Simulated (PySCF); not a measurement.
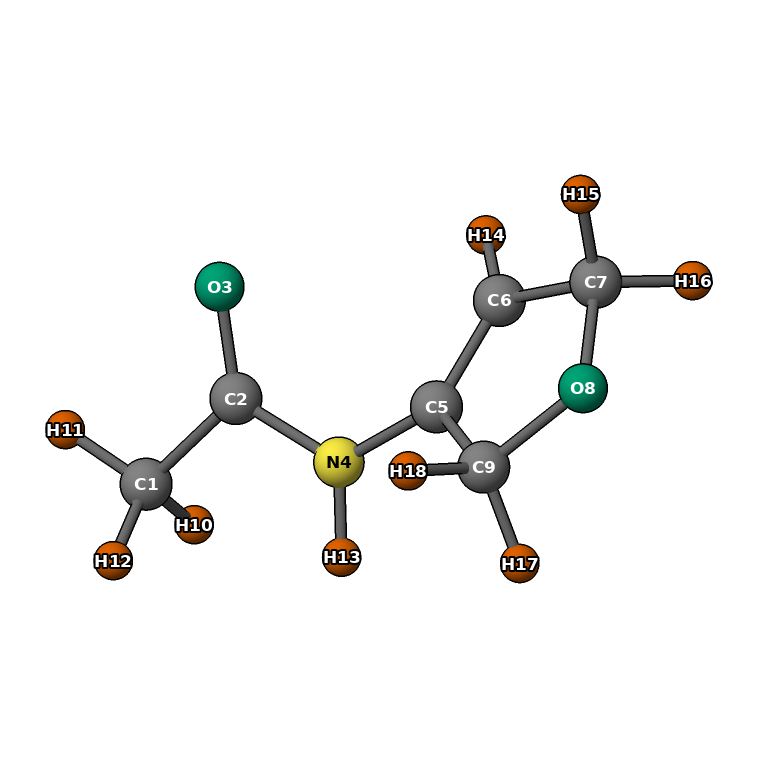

The questions are on isotropic NMR shieldings of the C atoms. Geometry: an image of a reaction path computed with GFN2-xTB, not a minimum. Level of theory: GIAO PBE0/pcSseg-1 NMR shielding, non-relativistic, gas phase (PySCF 2.14.0).

Q: Which C atom is the most shielded (lowest chemical shift)?

A: C1 (162.2 ppm).

Q: Which C atom is the least shielded (highest chemical shift)?

A: C2 (18.7 ppm).

Q: How wide is the range of C shifts?

A: 143.5 ppm.

Give the isotropic NMR shieldings of the C atoms atom by atom.

| atom | σ (ppm) |
| --- | --- |
| C1 | 162.2 |
| C2 | 18.7 |
| C5 | 49.3 |
| C6 | 60.8 |
| C7 | 104.5 |
| C9 | 106.5 |

The PBE0/pcSseg-1 NMR shielding run behind this (18 atoms in its input) took 50 s on one thread of Arm Neoverse N1, with a peak memory of 0.9 GiB. The host was shared, so the time is rough.
